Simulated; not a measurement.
# SiC/Be2C/Hf: a contact from a semiconductor to a metal, part 5 of 5

Wanted: barrier heights, local density of states and T(E) for SiC/Be2C/Hf. The semiconductor is SiC zinc blende(111), undoped, with its far face capped by hydrogen, and the metal is Hf hcp(0001), with Be2C fluorite(111) between them (whole trilayers). After relaxation the nearest pair at the metal is Hf–Be at 2.57 Å, at a slant. The common net has a side of 3.062 Å, which strains the semiconductor by -1.1 %, the layer between by +0.0 % and the metal by -4.3 %, against typed lattice constants near PBE's. The first steps treat the bulk crystals alone.

PBE DFT, plane waves, PAW files (the session's first sound run).

So far. Step 7 (T(E) from the semiconductor into the metal, atomic …): The semiconductor's channels close between -0.90 and +0.45 eV. In the worse lead the potential repeats within 7.7 meV, which the program lets pass. At one or more of this run's solves the program warned of density in the dipole ramp over its bound, where dipole, forces and levels can be off.

**9. The first cell with another functional**

This step: LDA DFT, plane waves, PAW files; ballistic transmission by layer matching between semi-infinite leads.

System of this step: SiC/Be2C/Hf. The cell holds 33 atoms: 9 C, 7 Si, 4 Be, 12 Hf and 1 H. Its edges and angles: a = 3.062 Å, b = 3.062 Å, c = 67.576 Å, α = 90.0°, β = 90.0°, γ = 120.0°. Regions: left electrode, 14 atoms (7 C and 7 Si); barrier, 6 atoms (4 Be and 2 C); right electrode, 12 atoms (12 Hf). Vacuum lies along c.

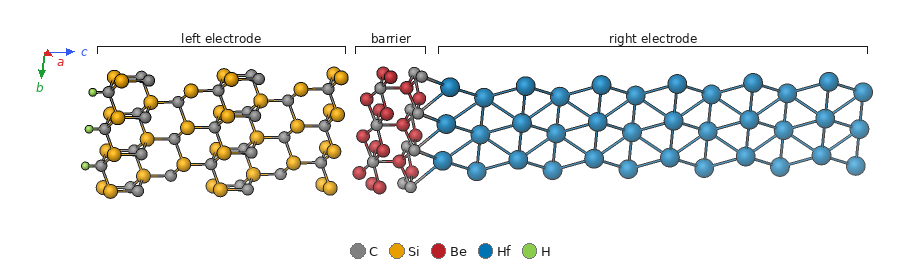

The cell of this step (carbon grey, silicon orange, beryllium red, hafnium blue, hydrogen green). Bonds to atoms that aren't drawn are left out. 1×3×1 cells are drawn. Some periodic images of atoms are drawn too.

The first cell is run again with another functional of like gap, which tests the alignment more than the gap.

The input, input.yaml:

```yaml
crystal:
  lattice:
    - [3.062, 0.0, 0.0]
    - [-1.531, 2.6517697864, 0.0]
    - [0.0, 0.0, 67.5758790473]
  atoms:
    - { symbol: C, position: [0.66666667, 0.33333333, 0.1198652554] }
    - { symbol: Si, position: [0.0, 0.0, 0.1293431896] }
    - { symbol: C, position: [0.0, 0.0, 0.1573728415] }
    - { symbol: Si, position: [0.33333333, 0.66666667, 0.1668507757] }
    - { symbol: C, position: [0.33333333, 0.66666667, 0.1948804276] }
    - { symbol: Si, position: [0.66666667, 0.33333333, 0.2043583618] }
    - { symbol: C, position: [0.66666667, 0.33333333, 0.2323880137] }
    - { symbol: Si, position: [0.0, 0.0, 0.2418659479] }
    - { symbol: C, position: [0.0, 0.0, 0.2698955998] }
    - { symbol: Si, position: [0.33333333, 0.66666667, 0.279373534] }
    - { symbol: C, position: [0.33333333, 0.66666667, 0.3074031859] }
    - { symbol: Si, position: [0.66666667, 0.33333333, 0.3168811201] }
    - { symbol: C, position: [0.66666667, 0.33333333, 0.3449635435] }
    - { symbol: Si, position: [0.0, 0.0, 0.3543280249] }
    - { symbol: Be, position: [0.33333333, 0.66666667, 0.3880054274] }
    - { symbol: C, position: [0.66666667, 0.33333333, 0.3982210731] }
    - { symbol: Be, position: [0.0, 0.0, 0.4049414488] }
    - { symbol: Be, position: [0.66666667, 0.33333333, 0.425136924] }
    - { symbol: C, position: [0.0, 0.0, 0.4367624964] }
    - { symbol: Be, position: [0.33333333, 0.66666667, 0.4418431363] }
    - { symbol: Hf, position: [0.66666667, 0.33333333, 0.4695162467] }
    - { symbol: Hf, position: [0.33333333, 0.66666667, 0.5081580744] }
    - { symbol: Hf, position: [0.66666667, 0.33333333, 0.5470161611] }
    - { symbol: Hf, position: [0.33333333, 0.66666667, 0.5858380035] }
    - { symbol: Hf, position: [0.66666667, 0.33333333, 0.6246598458] }
    - { symbol: Hf, position: [0.33333333, 0.66666667, 0.6634816882] }
    - { symbol: Hf, position: [0.66666667, 0.33333333, 0.7023035305] }
    - { symbol: Hf, position: [0.33333333, 0.66666667, 0.7411253729] }
    - { symbol: Hf, position: [0.66666667, 0.33333333, 0.7799472152] }
    - { symbol: Hf, position: [0.33333333, 0.66666667, 0.8187690576] }
    - { symbol: Hf, position: [0.66666667, 0.33333333, 0.8575908999] }
    - { symbol: Hf, position: [0.33333333, 0.66666667, 0.8964127423] }
    - { symbol: H, position: [0.66666667, 0.33333333, 0.1035872577] }
kpoints:
  mp_grid: { grid: [12, 12, 1] }
scf:
  occupations: { method: fermi_dirac, width: 0.1 }
  max_iter: 150
hamiltonian:
  xc: lda
efield:
  axis: 3
  dipole_correction: true
output:
  transmission:
    kmesh: [18, 18]
    e_range: [-2.5, 2.5]
    de: 0.05
    leads: [[5, 7], [26, 28]]
  dos: { projected: true, e_range: [-6, 5], de: 0.05 }
  write_potential: true
  write_density: true
  volumetric_format: npy
```

Run with:

```sh
dft run input.yaml --threads 4 --pin off --max-ram 10240MiB --backend cpu --events-out ev --progress --plain --runs-dir out
```

Numbers of over 12 decimals in the logs are rounded to 6 here.

Output:

```text
[...]
Crystal: 33 atoms, lattice volume = 548.697 Å³
Basis set: ecut = 420 eV, 10665 PW (Γ)
Bands: 231, of which v1, the nominal top of the filled ones, is band 193 counted from 1 (192 counted from 0)
Symmetry: 6 space group operations
[...]
k-points: 19 of 144 (time reversal used)
[...]
SCF iter   1: F=—  HF=-192540.405503 eV  |F-HF|=—  |Δ(HF+E_count)|=         —  Δρ=1.00e-2  dr2=6.05e1  ethr=1.77e-3  p=-0.132 e·Å  D=-4.36e-2 V/Å  ΔV_dip=2.95 eV  dr2_dipole=2.38e1  V_vac-E_F(+/−)=5.08/2.21 eV  ⟨swp⟩=8.1  Hψ=19845  notcnv=0  defer=43
[...]
SCF iter  19: F=-192540.039674 eV  HF=-192540.039674 eV  |F-HF|=2.92e-8  |Δ(HF+E_count)|=   6.26e-9  Δρ=1.16e-6  dr2=3.16e-8  ethr=2.60e-11  p=-0.050 e·Å  D=-1.66e-2 V/Å  ΔV_dip=1.12 eV  dr2_dipole=9.01e-10  V_vac-E_F(+/−)=4.53/3.50 eV  ⟨swp⟩=15.2  Hψ=13353  notcnv=0
[...]
SCF 1 converged in 19 iterations: F = -192540.039674 eV  dr2 = 3.16e-8
[...]
transmission: 192 of 1887 steps passed
transmission: 380 of 1887 steps passed
[...]
transmission: 1887 of 1887 steps passed
[...]
SCF converged after 19 iterations
Free energy (F): -192540.039674 eV
[...]
Internal energy: -192539.538959 eV  (E = F + TS)
E sigma→0 (E₀):  -192539.789316 eV
Entropy (-TS):   -0.500715 eV (-15.173 meV/atom)
Fermi energy:    12.237355 eV
Dipole field:    D = -0.016621 V/Å  (p = -0.050400 e·Å, saw-weighted, corrected)
Work function:   Φ+ = 4.5328 eV (in doubt: plateau slope 6.1e-1 eV/Å)   Φ− = 3.4986 eV
[...]
--- Band table (eV; the first three rows and the last of 19) ---
  k-point 0: bands = [... 189 lower, 12.5959, 12.6865, 12.7927, 12.8871, 13.4200, 13.4200, 13.5095, 13.5095, ... 34 higher]
  k-point 1: bands = [... 189 lower, 12.6074, 12.6993, 12.7578, 12.7839, 13.1259, 13.2436, 13.2593, 13.3364, ... 34 higher]
  k-point 2: bands = [... 189 lower, 12.3437, 12.4123, 12.4648, 12.5284, 12.6114, 12.7196, 12.8115, 12.9490, ... 34 higher]
  k-point 18: bands = [... 189 lower, 11.0896, 11.3708, 11.4211, 12.1027, 12.2220, 12.2332, 12.2547, 12.2598, ... 34 higher]
--- Transmission ---
  basis      : 73 plane waves across, 51 finite elements along
  points     : 37, standing for a mesh of 18 x 18
[...]
channels       : 0.000000e0 a spin
[...]
slowest decay  : 0.1699 /Å at (0.5000, 0.0000)
[...]
channels       : 6.481481e-1 a spin
[...]
slowest decay  : 0.0394 /Å at (0.2222, 0.0000)
  junction   : crystal 0 to crystal 1, 16.97 to 41.60 Å
    transmission   : 0.000000e0 a spin
[...]
```

It took 6 min on 4 threads of Arm Neoverse V2, shared host; peak memory 4.2 GiB.

This step gave:

```
free energy                      : -192540.0397 eV
Fermi energy                     : 12.24 eV
channels of the upper lead       : 0.6481
potential step in the lower lead : 2.1 meV
potential step in the upper lead : 6.1 meV
```

One spin. The transmission, zone mean by energy, zero at the Fermi level:

| energy (eV) | transmission, zone mean |
| --- | --- |
| -2.5000 | 0.168 |
| -2.2500 | 0.0283 |
| -2.0000 | 0.0120 |
| -1.7500 | 0.00324 |
| -1.5000 | 0.00261 |
| -1.2500 | 0.00219 |
| -1.0000 | 2.6e-5 |
| -0.7500 | 0 |
| -0.5000 | 0 |
| -0.2500 | 0 |
| 0.0000 | 0 |
| 0.2500 | 0 |
| 0.5000 | 0 |
| 0.7500 | 0.0425 |
| 1.0000 | 0.0191 |
| 1.2500 | 0.0122 |
| 1.5000 | 0.0144 |
| 1.7500 | 0.0155 |
| 2.0000 | 0.0319 |
| 2.2500 | 0.138 |
| 2.5000 | 0.227 |

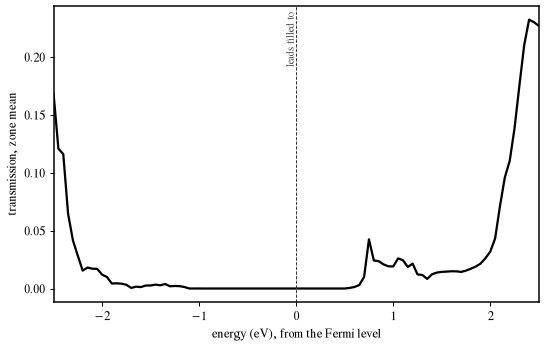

Transmission, zone mean against energy.

One spin. Open channels, zone mean against energy, zero at the Fermi level:

| energy (eV) | lower lead | upper lead |
| --- | --- | --- |
| -2.500 | 1.54 | 0.667 |
| -2.000 | 1.11 | 0.590 |
| -1.500 | 0.565 | 0.676 |
| -1.000 | 0.157 | 1.27 |
| -0.500 | 0 | 0.861 |
| 0.000 | 0 | 0.648 |
| 0.500 | 0.00926 | 1.08 |
| 1.000 | 0.120 | 1.08 |
| 1.500 | 0.213 | 0.756 |
| 2.000 | 0.361 | 1.02 |
| 2.500 | 0.602 | 1.11 |

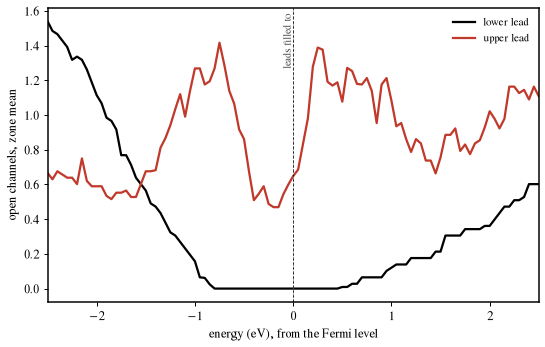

Open channels, zone mean, plotted against energy.

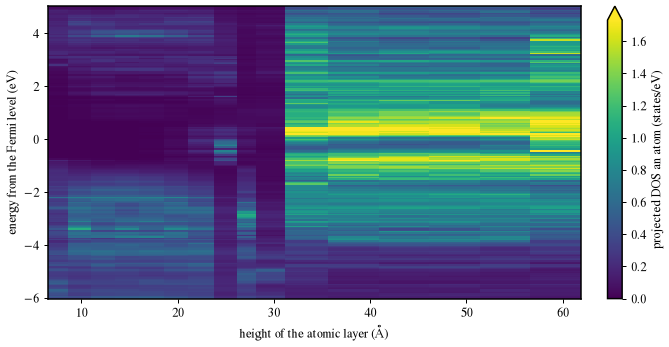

Projected DOS an atom over height of the atomic layer and energy from the Fermi level. Layers: H C Si C Si C Si C Si C Si C Si C Si Be C Be Be BeC Hf Hf Hf Hf Hf Hf Hf Hf Hf Hf Hf Hf; projections on atoms miss part of the total, and the computed bands can run out at the top of the range; a column is the mean of 2 neighbouring layers, the last of those left over.

The semiconductor's channels close between -0.85 and +0.50 eV. In the worse lead the potential repeats within 6.1 meV, which the program lets pass. At one or more of this run's solves the program warned of density in the dipole ramp over its bound, where dipole, forces and levels can be off.

**10. A repeat with changed settings**

This step: PBEsol DFT, plane waves, PAW files; ballistic transmission by layer matching between semi-infinite leads; changed: hamiltonian.xc = "pbesol", hamiltonian.hubbard = {"sites": [{"species": "Hf", "l": "d", "u_eff": 6.0}], "double_counting": "fll"}.

This run repeats an earlier one, its twin (the mis run, 6 atomic planes between the electrodes), with three settings changed (hamiltonian.xc, hamiltonian.hubbard.sites, hamiltonian.hubbard.double_counting; files written aside). It is meant to test how much rests on the functional and what a Hubbard term shifts. Where the input is shown as a difference, that is against the step before, not the twin.

input.yaml, as its differences from that of step 9:

```diff
@@ -45,3 +45,4 @@
 hamiltonian:
-  xc: lda
+  xc: pbesol
+  hubbard: { sites: [{ species: Hf, l: d, u_eff: 6.0 }], double_counting: fll }
 efield:
```

Output:

```text
C: projections on atomic orbitals take those of the free atom [He] 2s2 2p2, of charge +0.00 (hamiltonian.pseudopotentials.projection_atoms); the dataset's partial waves leave at most 3.7e-9 of an orbital's norm unspanned inside its sphere
Si: projections on atomic orbitals take those of the free atom [Ne] 3s2 3p2, of charge +0.00 (hamiltonian.pseudopotentials.projection_atoms); the dataset's partial waves leave at most 6.1e-8 of an orbital's norm unspanned inside its sphere
Be: projections on atomic orbitals take those of the free atom [He] 2s2, of charge +0.00 (hamiltonian.pseudopotentials.projection_atoms); the dataset's partial waves leave at most 1.1e-9 of an orbital's norm unspanned inside its sphere
Hf: projections on atomic orbitals take those of the free atom [Kr 4d10] 4f14 5s2 5p6 5d2 6s2, of charge +0.00 (hamiltonian.pseudopotentials.projection_atoms); the dataset's partial waves leave at most 4.9e-5 of an orbital's norm unspanned inside its sphere
H: projections on atomic orbitals take those of the free atom 1s1, of charge +0.00 (hamiltonian.pseudopotentials.projection_atoms); the dataset's partial waves leave at most 1.2e-11 of an orbital's norm unspanned inside its sphere
Engine: dft, aarch64-unknown-linux-gnu
Pseudopotentials: kind: paw
Pseudopotential: C, paw, valence charge 4, recommended cutoff 420 eV (normal), C.paw
Pseudopotential: Si, paw, valence charge 4, recommended cutoff 420 eV (normal), Si.paw
Pseudopotential: Be, paw, valence charge 2, recommended cutoff 420 eV (normal), Be.paw
Pseudopotential: Hf, paw, valence charge 26, recommended cutoff 420 eV (normal), Hf.paw
Pseudopotential: H, paw, valence charge 1, recommended cutoff 420 eV (normal), H.paw
Functional definition: PBEsol
  exchange = pbesol_x
  correlation = pbesol_c
Crystal: 33 atoms, lattice volume = 548.697 Å³
Basis set: ecut = 420 eV, 10665 PW (Γ)
Bands: 231, of which v1, the nominal top of the filled ones, is band 193 counted from 1 (192 counted from 0)
Symmetry: 6 space group operations
Space group: P3m1 (ITA 156), of the structure as read, at distance tolerance 8.2e-5 Å
k-points: 19 of 144 (time reversal used)
Non-local potential: C, projectors of the file, l = 0: 2, l = 1: 2, l = 2: 1
Non-local potential: Si, projectors of the file, l = 0: 2, l = 1: 2, l = 2: 2
Non-local potential: Be, projectors of the file, l = 0: 2, l = 1: 2, l = 2: 1
Non-local potential: Hf, projectors of the file, l = 0: 3, l = 1: 2, l = 2: 2, l = 3: 3
Non-local potential: H, projectors of the file, l = 0: 2, l = 1: 1
PAW form: soft (Blöchl's): semilocal exchange-correlation on the pseudo side does not see the compensation charge
[...]
SCF 1 converged in 64 iterations: F = -194048.740871 eV  dr2 = 4.54e-8
[...]
WARN: output.transmission: not made: transmission: the Hubbard projectors on the atom 20 (counted from 0) do not fall off within 12 Å along the current: a higher cutoff may end them, or hamiltonian.hubbard.projectors: atomic, which wants another U. The run goes on to what it still can, and will not end as completed
WARN: The output density's exchange-correlation potential varies sharply where the density is thin. Do not read a vacuum level from v_tot or v_xc, or from such a field of the output density. On a cell that repeats whose density bears no net charge and no dipole along the vacuum's axis use v_es (v_loc + v_h of the components); under efield.dipole_correction with no amplitude use v_es + v_field, which holds any externa [...]
SCF converged after 64 iterations
Free energy (F): -194048.740871 eV
Harris-Foulkes:  -194048.740871 eV  (|F-HF|=1.62e-8)
Internal energy: -194048.332544 eV  (E = F + TS)
E sigma→0 (E₀):  -194048.536708 eV
Entropy (-TS):   -0.408327 eV (-12.374 meV/atom)
Fermi energy:    12.927152 eV
Dipole field:    D = -0.003928 V/Å  (p = -0.011910 e·Å, saw-weighted, corrected)
Work function:   Φ+ = 3.4875 eV (in doubt: plateau slope 6.5e-1 eV/Å)   Φ− = 3.3159 eV
Levels:          The Fermi level and band energies are counted from a zero that moves with the ramp; work functions are not
Vacuum region:   at the solve's end the planar-averaged density reaches 5.77e-3 e/Å³ inside the ramp window [0.9352, 0.0648] (bound 1e-5 e/Å³)
--- Per-component energies (eV) ---
  E_band       = -1513.155048
  E_kinetic    = 6337.691344
  E_local      = -2245217.675486  (includes V_loc(G=0)·N_el)
  E_nonlocal   = -14421.179598
  E_hartree    = 1119499.972640
  E_xc         = -4497.521024
  E_vxc        = -4180.311416  (∫ρ·V_xc dr)
  E_hubbard    = 74.802617  (on-site DFT+U / exact-exchange correction)
  E_vhub       = 39.055716  (the Hubbard potential's part of the band-sum identity)
  E_paw        = -86278.261960  (= ΣΔE_a)
  E_vpaw       = 16918.636984  (= ΣTr[D̂ρ^β])
  E_aug_tail   = -0.001193  (compensation charges beyond the density's cutoff)
  E_efield     = 0.000023  (sawtooth field / dipole correction)
  E_vefield    = 10.778013  (∫n·V_field dr)
  E_ewald      = 1030438.378040
  E_core_change = 15.462053  (= ΣΔE_core)
  E_smearing   = -0.408327  (= −TS)
  E_closure    = -0.000000  (closes the sum)
  Σ components = -194048.740871   (vs F -194048.740871, Δ=0.00e0)
--- Band table (eV; the first three rows and the last of 19) ---
  k-point 0: bands = [... 189 lower, 13.3197, 13.3900, 13.5130, 13.9242, 13.9242, 13.9373, 14.0020, 14.0020, ... 34 higher]
  k-point 1: bands = [... 189 lower, 13.3332, 13.3829, 13.4436, 13.6548, 13.8145, 13.8778, 14.0168, 14.0460, ... 34 higher]
  k-point 2: bands = [... 189 lower, 13.0175, 13.0964, 13.1912, 13.2976, 13.3688, 13.4170, 13.5811, 13.6590, ... 34 higher]
  k-point 18: bands = [... 189 lower, 11.9040, 12.0940, 12.2260, 12.4888, 12.6220, 12.7905, 12.8584, 12.9341, ... 34 higher]
Occupation matrices written to <dir>
Error: transmission: the Hubbard projectors on the atom 20 (counted from 0) do not fall off within 12 Å along the current: a higher cutoff may end them, or hamiltonian.hubbard.projectors: atomic, which wants another U
```

Run time: 12 min. Hardware: 4 threads; peak memory 5.3 GiB.

The run ended with an error after its SCF cycle had converged; no result of it is taken.

The program's message: “Error: transmission: the Hubbard projectors on the atom 20 (counted from 0) do not fall off within 12 Å along the current: a higher cutoff may end them, or hamiltonian.hubbard.projectors: atomic, whic …”

**11. Results**

| Item | Value |
| --- | --- |
| valence edge of the semiconductor lead against the Fermi level, 6 planes | -0.85 eV |
| conduction edge of the semiconductor lead against the Fermi level, 6 planes | +0.50 eV |
| valence edge of the semiconductor lead against the Fermi level, 9 planes | -0.90 eV |
| conduction edge of the semiconductor lead against the Fermi level, 9 planes | +0.45 eV |
| valence edge of the semiconductor lead against the Fermi level, 12 planes | -0.90 eV |
| conduction edge of the semiconductor lead against the Fermi level, 12 planes | +0.45 eV |
| valence edge of the semiconductor lead against the Fermi level, LDA | -0.85 eV |
| conduction edge of the semiconductor lead against the Fermi level, LDA | +0.50 eV |

The metal's Fermi level lies in the gap of the semiconductor, 0.50 eV under the first conduction channel and 0.85 eV over the last valence one, as read in the lead, away from the contact; bands can bend on the way there. The edges are read from the typed mesh and energy grid, to 0.05 eV at best. Adding 6 atomic planes to the layer under the metal moves the conduction edge by -0.05 eV, about one grid step or less. LDA moves the edges to -0.85 and +0.50 eV, 1.35 eV apart on the grid against 1.35 eV. The semiconductor is undoped and only a few nanometres thick, with its far face capped by hydrogen. A semilocal functional narrows gaps, and the two barriers add up to the gap, so their sum is too small. No spin-orbit coupling, phonons, disorder or image charges enter; the interfaces are ordered, one cell wide and lattice-matched by strain. Semilocal gaps are too small, which can bring a band edge of the barrier nearer to the Fermi level than it is.

[Logs are printed without paths, hosts, clocks, repeated set-up lines and the standing remarks that a program may print on its own settings, such as how far it seeks lower states.]

[Hosts, paths, dates, database ids (printed as entryN), source tags and the programs' standing remarks are cut or masked in the printed files.]
